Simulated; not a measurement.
## GeSi: Wannier-function calculation

- system: GeSi (P6₃/mmc, 4 atoms in the cell)
- method: maximally localised Wannier functions of r2SCAN bands, plane waves, PAW, no spin polarisation

The structure was built on a prototype by a generator. The geometry comes from this level: r2SCAN. It belongs to a series of runs on one base structure; here: anion p. Figures and captions count atoms from 1; the log counts them from 0 in places.

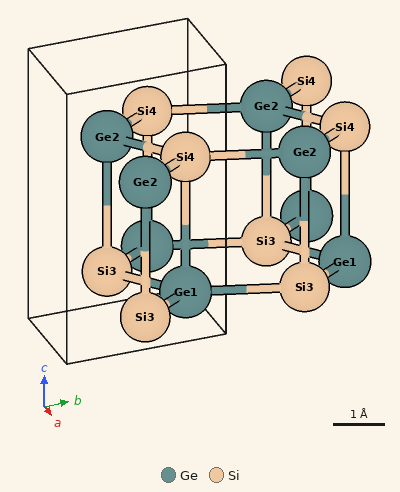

*The structure as given in the input (ball-and-stick view of the cell of the calculation, repeated 2 × 2 × 1, seen slightly off an axis; atoms are numbered from 1 in the order of the input).*

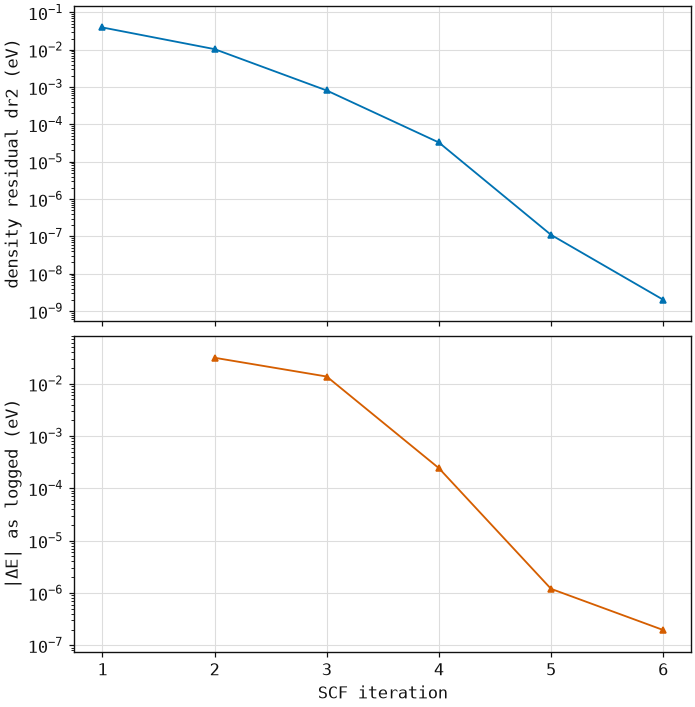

*Convergence of the self-consistent field: density residual dr2 and size of the energy change against the SCF iteration.*

The residual falls at every step.

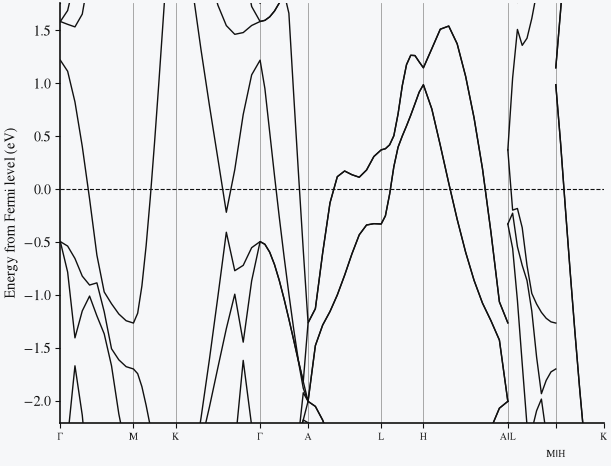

*Band structure along Γ–M–K–Γ–A–L–H–A|L–M|H–K, with energies from the Fermi level.*

Bands cross the Fermi level: a metal at this level of theory.

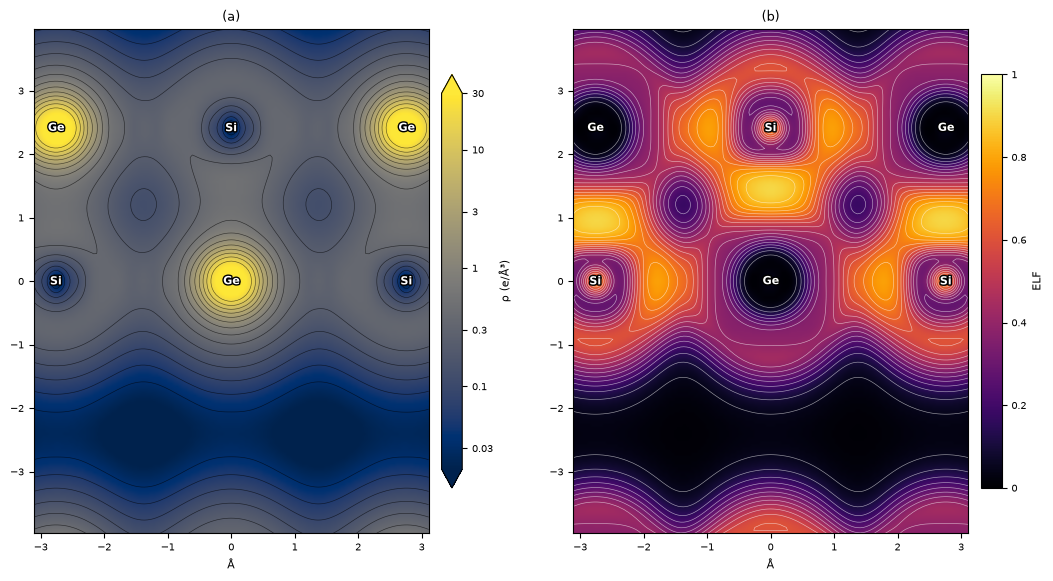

*(a) valence pseudo-density; (b) ELF on the (110) plane of the conventional cell.*

The plane passes through Ge and Si nuclei. Si–Ge (2.41 Å): the density is about 0.52 e/Å³ at the midpoint; the ELF peaks at about 0.90 between the atoms, which marks a shared electron pair. Si–Ge (2.76 Å): ρ at the midpoint is about 0.3 e/Å³; the ELF is about 0.65 at the midpoint. Away from the nuclei the density in this plane falls to 0.01 e/Å³ at its lowest. In a PAW calculation such maps are meaningful between the atoms, not at the nuclei.

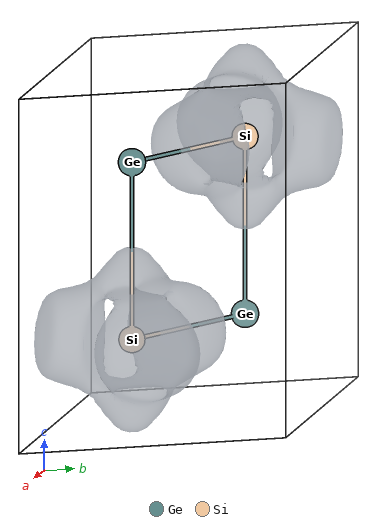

*Isosurface of the ELF at 0.65 (grey), seen slightly off an axis. Core shells and regions of very low density are left out. Sticks mark near contacts. The outline is the cell set on symmetry axes.*

Along the contacts the grid gives the following. Si–Ge (2.76 Å): the ELF is about 0.65 at the midpoint.

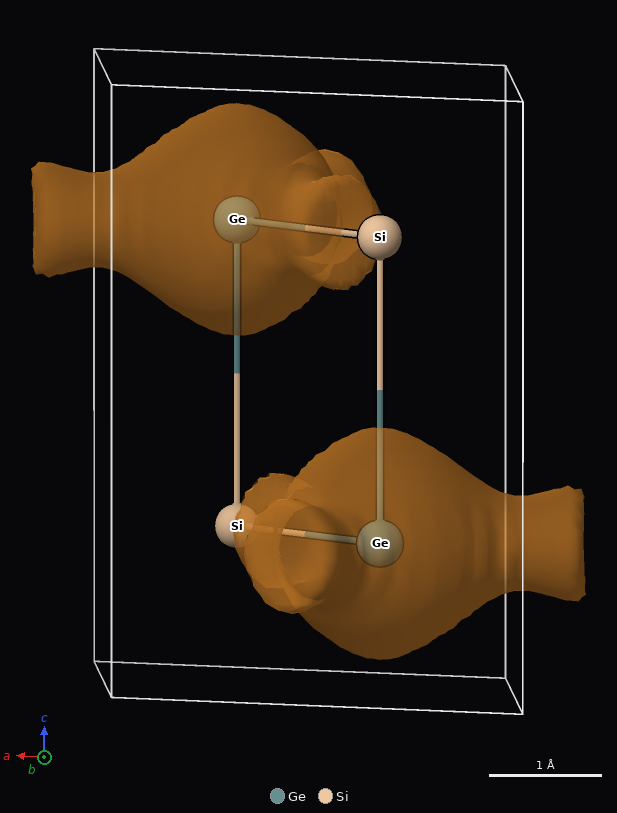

*Isosurface of the valence charge density (pseudo) at 0.4 e/Å³ (orange), seen at an oblique angle. Sticks mark near contacts. The outline is the cell set on symmetry axes.*

At this value the density breaks into separate islands; it holds about 65 % of the electrons treated as valence (semicore included). It is pinched off along the Si–Ge (2.76 Å) contacts. On the grid the lowest density along these lines, outside the cores, is 0.5 e/Å³ (Si–Ge, 2.41 Å) and 0.28 e/Å³ (Si–Ge, 2.76 Å).

The input that produced these results follows, with the program's output.

Input
```yaml
crystal:
  lattice:
    - [4.1812584869, 0.0, 0.0]
    - [-2.0906292435, 3.6210760695, 0.0]
    - [0.0, 0.0, 5.5207042643]
  atoms:
    - { symbol: Ge, position: [0.3333333333, 0.6666666667, 0.25] }
    - { symbol: Ge, position: [0.6666666667, 0.3333333333, 0.75] }
    - { symbol: Si, position: [0.6666666667, 0.3333333333, 0.25] }
    - { symbol: Si, position: [0.3333333333, 0.6666666667, 0.75] }
kpoints:
  mp_grid: { grid: [6, 6, 4] }
  band_path:
    path:
      - [[0.0, 0.0, 0.0], [0.5, -1.116722930121e-17, 0.0], [0.3333333333333, 0.3333333333333, 0.0], [0.0, 0.0, 0.0], [0.0, 0.0, 0.5], [0.5, -1.116722930121e-17, 0.5], [0.3333333333333, 0.3333333333333, 0.5], [0.0, 0.0, 0.5]]
      - [[0.5, -1.116722930121e-17, 0.5], [0.5, -1.116722930121e-17, 0.0]]
      - [[0.3333333333333, 0.3333333333333, 0.5], [0.3333333333333, 0.3333333333333, 0.0]]
    npoints: 10
hamiltonian:
  xc: r2scan
scf:
  occupations: { method: fermi_dirac, width: 0.02 }
  n_extra_bands: 6
output:
  forces: false
  stress: false
  eigenvalues: true
  wannier:
    kmesh: [6, 6, 4]
    projections: [{ species: Ge, l: p, shell: 4 }]
    minimise: true
    write_hr: true
    conv_tol: 1.0e-08
    max_iter: 3000
  write_density: true
  write_potential: true
  elf: true
  volumetric_format: npy
```

File wannier.win
```
! dft wannier90 interface
! projections by site (counted from 0) and shell: 0 4P, 1 4P
! states of the run's bands (counted from 1): combinations of 11-20
! their least projectability: 0.5464
num_bands = 6
num_wann  = 6
num_iter  = 2000
conv_tol = 1e-8
conv_window = 5
guiding_centres = true
write_hr = true

begin unit_cell_cart
Ang
        4.181258486931937    2.886752240677942e-11                      0.0
      -2.0906292434909686        3.621076069457908                      0.0
                      0.0                      0.0             5.5207042643
end unit_cell_cart

begin atoms_frac
Ge        0.3333333333333333       0.6666666666666666                     0.25
Ge        0.6666666666666666       0.3333333333333333                     0.75
Si        0.6666666666666666       0.3333333333333333                     0.25
Si        0.3333333333333333       0.6666666666666666                     0.75
end atoms_frac

mp_grid = 6 6 4
```

Launched with:
```bash
dft run input.yaml --threads 4 --pin off --max-ram 3686MiB --backend cpu --events-out ev --progress --plain --runs-dir out
```

Output
```
scf.n_extra_bands = 6 over 18 filled bands (N_el = 36.0): the run solves 24 bands
Engine: dft, aarch64-unknown-linux-gnu
Pseudopotentials: kind: paw
Pseudopotential: Ge, paw, valence charge 14, recommended cutoff 500 eV (meta_gga), Ge.paw
Pseudopotential: Si, paw, valence charge 4, recommended cutoff 500 eV (meta_gga), Si.paw
Functional definition: r2SCAN
  parameter k0 = 0.174
  parameter k1 = 0.065
  parameter a1 = 4.9479
  exchange = r2scan_x(k0 = k0, k1 = k1, a1 = a1)
  correlation = r2scan_c
Crystal: 4 atoms, lattice volume = 83.587 Å³
Basis set: ecut = 500 eV, 2163 PW (Γ), exchange–correlation on 128×128×180 points (64 copies of the dense FFT grid, shifted against one another)
Bands: 24, of which v1, the nominal top of the filled ones, is band 18 counted from 1 (17 counted from 0)
Symmetry: 24 space group operations
Space group: P63/mmc (ITA 194), of the structure as read, at distance tolerance 4.4e-5 Å
k-points: 21 of 144
Non-local potential: Ge, projectors of the file, l = 0: 2, l = 1: 2, l = 2: 3, l = 3: 1
Non-local potential: Si, projectors of the file, l = 0: 2, l = 1: 2, l = 2: 2
PAW form: soft (Blöchl's): semilocal exchange-correlation on the pseudo side does not see the compensation charge
PAW frozen core: Ge, regenerated for the run's functional (the file was generated under x = pbe(κ = 0.804, μ = 0.2195149727645171), c = pbe(β = 0.06672455060314922))
PAW frozen core: Si, regenerated for the run's functional (the file was generated under x = pbe(κ = 0.804, μ = 0.2195149727645171), c = pbe(β = 0.06672455060314922))
PAW one-centre angular grid: Ge, 590 points (default); XC on 160 Gauss nodes
PAW one-centre angular grid: Si, 302 points (default); XC on 160 Gauss nodes
Initial density: superposition of atomic densities (neutral atoms: chi_scale 0, normalization atom), corrected by the library's trained network
Initial wavefunctions: pseudopotential atomic-orbital guess
Functional: x = r2scan, c = r2scan; τ floored in thin density (d = 2e-4 eV/Å³)
SCF iter   1: F=—  HF=-9882.059806 eV  |F-HF|=—  |Δ(HF+E_count)|=         —  Δρ=6.78e-3  dr2=3.96e-2  dr2_τ=1.00e-2  ethr=1.77e-3  ⟨swp⟩=6.5  Hψ=2502  notcnv=0
preconditioner: auto → LDOS  [insulator: Δε(μ)=0.135 eV  Ē_g=9.160 eV  σ=0.020 eV  W_gap=0.74  n_scr=22 (ndim 8)  ℏωp=16.2 eV  f_vac=0.022  D(μ)=1.61/eV (n_scr^D=8)  ε∞_Penn≈4.1  β→1.0]
SCF iter   2: F=—  HF=-9882.091139 eV  |F-HF|=—  |Δ(HF+E_count)|=   3.13e-2  Δρ=4.53e-3  dr2=1.04e-2  dr2_τ=9.23e-5  ethr=1.10e-4  ⟨swp⟩=3.0  Hψ=1231  notcnv=0  defer=25
SCF iter   3: F=—  HF=-9882.077394 eV  |F-HF|=—  |Δ(HF+E_count)|=   1.37e-2  Δρ=1.05e-3  dr2=8.11e-4  dr2_τ=1.17e-5  ethr=2.89e-5  ⟨swp⟩=2.0  Hψ=960  notcnv=0  defer=25
SCF iter   4: F=—  HF=-9882.077151 eV  |F-HF|=—  |Δ(HF+E_count)|=   2.43e-4  Δρ=2.04e-4  dr2=3.28e-5  dr2_τ=1.60e-7  ethr=2.25e-6  ⟨swp⟩=2.0  Hψ=940  notcnv=0  defer=25
SCF iter   5: F=—  HF=-9882.077150 eV  |F-HF|=—  |Δ(HF+E_count)|=   1.20e-6  Δρ=1.65e-5  dr2=1.10e-7  dr2_τ=6.11e-9  ethr=9.11e-8  ⟨swp⟩=2.0  Hψ=861  notcnv=0  defer=25
SCF iter   6: F=-9882.077150 eV  HF=-9882.077150 eV  |F-HF|=3.31e-9  |Δ(HF+E_count)|=   1.96e-7  Δρ=1.75e-6  dr2=2.01e-9  dr2_τ=3.30e-11  ethr=2.78e-10  ⟨swp⟩=7.2  Hψ=1649  notcnv=0
SCF 1 converged in 6 iterations: F = -9882.077150 eV  dr2 = 2.01e-9
  greatest PAW one-centre occupation: 0.998 electrons in one spin orbital (limit 2), on the Ge atom at site 1 (counted from 0), in its partial waves of l = 2
NSCF: frozen V_eff on 93 k-points
NSCF: frozen V_eff on 25 k-points
the Wannier pass solved 25 of the 144 points of its mesh, and has the states at the others by symmetry: states obtained by the crystal's operations at points that were solved too leave a residual of 3.29e-13 eV (read by the count's bands and the next), within 5.56e-6 eV
NSCF: frozen V_eff on 25 k-points
the Wannier pass solved 25 of the 144 points of its mesh, and has the states at the others by symmetry: states obtained by the crystal's operations at points that were solved too leave a residual of 3.17e-13 eV (read by the count's bands and the next), within 5.56e-6 eV
SCF converged after 6 iterations
Free energy (F): -9882.077150 eV
Harris-Foulkes:  -9882.077150 eV  (|F-HF|=3.31e-9)
Internal energy: -9882.075179 eV  (E = F + TS)
E sigma→0 (E₀):  -9882.076165 eV
Entropy (-TS):   -0.001971 eV (-0.493 meV/atom)
Fermi energy:    7.755494 eV
--- Per-component energies (eV) ---
  E_band       = -315.732806
  E_kinetic    = 300.963520
  E_local      = -5265.882809  (includes V_loc(G=0)·N_el)
  E_nonlocal   = 888.153535
  E_hartree    = 2318.254643
  E_xc         = -240.515192
  E_vxc        = -234.863873  (∫ρ·V_xc dr)
  E_paw        = -5104.841954  (= ΣΔE_a)
  E_vpaw       = -652.438363  (= ΣTr[D̂ρ^β])
  E_aug_tail   = 0.000050  (compensation charges beyond the density's cutoff)
  E_vtau       = 11.824415  (kinetic-family band-sum trace: ∫τ·v_τ [+ j·A + Jᵃ·Aᵃ] dr)
  E_ewald      = -2775.882574
  E_core_change = -2.324397  (= ΣΔE_core)
  E_smearing   = -0.001971  (= −TS)
  E_closure    = 0.000000  (closes the sum)
  Σ components = -9882.077150   (vs F -9882.077150, Δ=0.00e0)
--- Band table (eV; the first three rows and the last of 21) ---
  k-point 0: bands = ["-17.4931", "-17.4797", "-17.4563", "-17.4563", "-17.4562", "-17.4562", "-17.4538", "-17.4538", "-17.4387", "-17.4387", "-5.5569", "-2.0147", "1.6007", "4.4597", "4.7661", "4.7661", "7.2592", "7.2592", "8.9742", "9.3397", "9.3397", "9.5107", "12.2084", "12.2084"]
  k-point 1: bands = ["-17.4908", "-17.4813", "-17.4589", "-17.4589", "-17.4575", "-17.4575", "-17.4489", "-17.4489", "-17.4397", "-17.4397", "-5.2565", "-3.0230", "3.1956", "4.7827", "5.0241", "5.0241", "6.7167", "6.7167", "7.1162", "9.6127", "9.6127", "10.1885", "11.5141", "11.5141"]
  k-point 2: bands = ["-17.4858", "-17.4858", "-17.4593", "-17.4593", "-17.4593", "-17.4593", "-17.4432", "-17.4432", "-17.4432", "-17.4432", "-4.3737", "-4.3737", "5.5466", "5.5466", "5.7489", "5.7489", "5.7489", "5.7489", "6.4910", "6.4910", "10.3984", "10.3984", "10.3984", "10.3984"]
  k-point 20: bands = ["-17.4821", "-17.4821", "-17.4555", "-17.4555", "-17.4527", "-17.4527", "-17.4469", "-17.4469", "-17.4464", "-17.4464", "-1.8872", "-1.8872", "-1.0998", "-1.0998", "3.0234", "3.0234", "8.7422", "8.7422", "8.9020", "8.9020", "12.3399", "12.3399", "12.8789", "12.8789"]
Wannier search: line search 1 of at most 3000: gauge-dependent spread (as the search counts it) 4.5812562 Å², largest recent change 4.8e-1 Å² and fall left 3.4e-3 Å² against conv_tol 1.0e-8 Å², 0 stops escaped
```

File rho_z.tsv
```
# z_ang	rho[e/angstrom^3]
# format = dft-planar-average/11
# lattice	4.181258487	0.000000000	0.000000000
# lattice	-2.090629243	3.621076069	0.000000000
# lattice	0.000000000	0.000000000	5.520704264
# sites	4
# site	32	-0.000000000	2.414050713	1.380176066
# site	32	2.090629243	1.207025357	4.140528198
# site	14	2.090629243	1.207025357	1.380176066
# site	14	-0.000000000	2.414050713	4.140528198
0.000000	1.116793e-1
0.122682	1.152617e-1
0.245365	1.261255e-1
0.368047	1.445085e-1
0.490729	1.706886e-1
0.613412	2.067598e-1
0.736094	2.582576e-1
0.858776	3.415577e-1
0.981459	4.979773e-1
1.104141	7.754476e-1
1.226823	1.133363e0
1.349505	1.366842e0
1.472188	1.282020e0
1.594870	9.537733e-1
1.717552	6.204545e-1
1.840235	4.070809e-1
1.962917	2.940245e-1
2.085599	2.299943e-1
2.208282	1.872442e-1
2.330964	1.565611e-1
2.453646	1.343723e-1
2.576329	1.197655e-1
2.699011	1.125737e-1
2.821693	1.125737e-1
2.944376	1.197655e-1
3.067058	1.343723e-1
3.189740	1.565611e-1
3.312423	1.872442e-1
3.435105	2.299943e-1
3.557787	2.940245e-1
3.680470	4.070809e-1
3.803152	6.204545e-1
3.925834	9.537733e-1
4.048516	1.282020e0
4.171199	1.366842e0
4.293881	1.133363e0
4.416563	7.754476e-1
4.539246	4.979773e-1
4.661928	3.415577e-1
4.784610	2.582576e-1
4.907293	2.067598e-1
5.029975	1.706886e-1
5.152657	1.445085e-1
5.275340	1.261255e-1
5.398022	1.152617e-1
```

File v_z.tsv
```
# z_ang	v_es[eV]	v_tot[eV]
# format = dft-planar-average/11
# xc	r2scan
# density_cutoff_ev	2000
# datasets	Ge=:simpson_from_first_knot:soft:shift=0	Si=:simpson_from_first_knot:soft:shift=0
# lattice	4.181258487	0.000000000	0.000000000
# lattice	-2.090629243	3.621076069	0.000000000
# lattice	0.000000000	0.000000000	5.520704264
# sites	4
# site	32	-0.000000000	2.414050713	1.380176066
# site	32	2.090629243	1.207025357	4.140528198
# site	14	2.090629243	1.207025357	1.380176066
# site	14	-0.000000000	2.414050713	4.140528198
0.000000	9.804130e0	2.037836e0
0.122682	9.650992e0	1.884277e0
0.245365	9.182783e0	1.136367e0
0.368047	8.363043e0	-1.792432e-1
0.490729	7.098774e0	-1.961756e0
0.613412	5.284671e0	-4.402229e0
0.736094	3.027508e0	-7.288813e0
0.858776	6.523620e-1	-1.023246e1
0.981459	-1.548179e0	-1.300217e1
1.104141	-3.367627e0	-1.531592e1
1.226823	-4.629147e0	-1.686323e1
1.349505	-5.195453e0	-1.757372e1
1.472188	-5.005029e0	-1.732964e1
1.594870	-4.078158e0	-1.619172e1
1.717552	-2.517059e0	-1.424150e1
1.840235	-4.837653e-1	-1.165097e1
1.962917	1.833640e0	-8.771704e0
2.085599	4.193150e0	-5.816295e0
2.208282	6.261216e0	-3.101965e0
2.330964	7.794944e0	-9.963095e-1
2.453646	8.820902e0	5.296572e-1
2.576329	9.457677e0	1.600438e0
2.699011	9.765951e0	2.008420e0
2.821693	9.765951e0	2.008420e0
2.944376	9.457677e0	1.600438e0
3.067058	8.820902e0	5.296572e-1
3.189740	7.794944e0	-9.963095e-1
3.312423	6.261216e0	-3.101965e0
3.435105	4.193150e0	-5.816295e0
3.557787	1.833640e0	-8.771704e0
3.680470	-4.837653e-1	-1.165097e1
3.803152	-2.517059e0	-1.424150e1
3.925834	-4.078158e0	-1.619172e1
4.048516	-5.005029e0	-1.732964e1
4.171199	-5.195453e0	-1.757372e1
4.293881	-4.629147e0	-1.686323e1
4.416563	-3.367627e0	-1.531592e1
4.539246	-1.548179e0	-1.300217e1
4.661928	6.523620e-1	-1.023246e1
4.784610	3.027508e0	-7.288813e0
4.907293	5.284671e0	-4.402229e0
5.029975	7.098774e0	-1.961756e0
5.152657	8.363043e0	-1.792432e-1
5.275340	9.182783e0	1.136367e0
5.398022	9.650992e0	1.884277e0
```

File wannier.spreads.toml
```
omega_i_ang2 = 27.575385777183968
omega_d_ang2 = 0.16387549442310184
omega_od_ang2 = 4.402169366593875
omega_total_ang2 = 32.141430638200944
least_projectability = 0.5463797784773947
b_vectors_match_mmn = true
n_iter = 27
converged = true
rejected_fitted_steps = 0

[[wannier]]
r = [0.31232007055882155, 2.1198403970182724, 1.380176066085491]
spread = 4.849515031097096

[[wannier]]
r = [2.4029493140741924, 1.5012356723831966, 4.140528198199993]
spread = 4.849515031191494

[[wannier]]
r = [1.811558734230728, 0.9126540812540058, 4.140528198183151]
spread = 4.870953272084336

[[wannier]]
r = [-0.2790705091311317, 2.7084219883479643, 1.380176066070146]
spread = 4.870953272309073

[[wannier]]
r = [2.0821317747565384, 1.2070391369802584, 4.140528198226088]
spread = 6.350247015759418

[[wannier]]
r = [-0.008497468760198914, 2.4140369324663933, 1.3801760660738691]
spread = 6.350247015759463

[[curvature_check]]
after_line_search = 10
omega_tilde_before_ang2 = 4.5731983127363005
krylov_steps = 30
lowest_ritz_value_ang2 = -0.056103797217329894
residual_ang2 = 5.361006923751597e-12
settled = true
first_negative_step = 7
curvature_along_ang2 = -0.056103797217329894
angle_rad = 0.2660209448800517
omega_tilde_after_ang2 = 4.569658731792361
outcome = "escaped"

[[curvature_check]]
after_line_search = 27
omega_tilde_before_ang2 = 4.566044861016977
krylov_steps = 31
lowest_ritz_value_ang2 = 1.1955242219321067e-5
residual_ang2 = 1.5631693232860652e-13
settled = true
outcome = "no-negative-curvature"
```

Key numbers

```csv
quantity,value
outcome,converged
space group (tolerance 0.01 Å),P6₃/mmc (194)
electrons treated,36
free energy,−9882.0772 eV
total spread of the Wannier functions,32.141 Å²
Fermi energy,7.755 eV
band gap,none (metallic)
hardware,"4 threads of Arm Neoverse N1, 16 GiB of memory available, shared host"
wall time,13 s (CPU time 51 s)
peak memory,0.57 GiB
```

Remarks

The program warns: the eigensolver left some states unconverged.
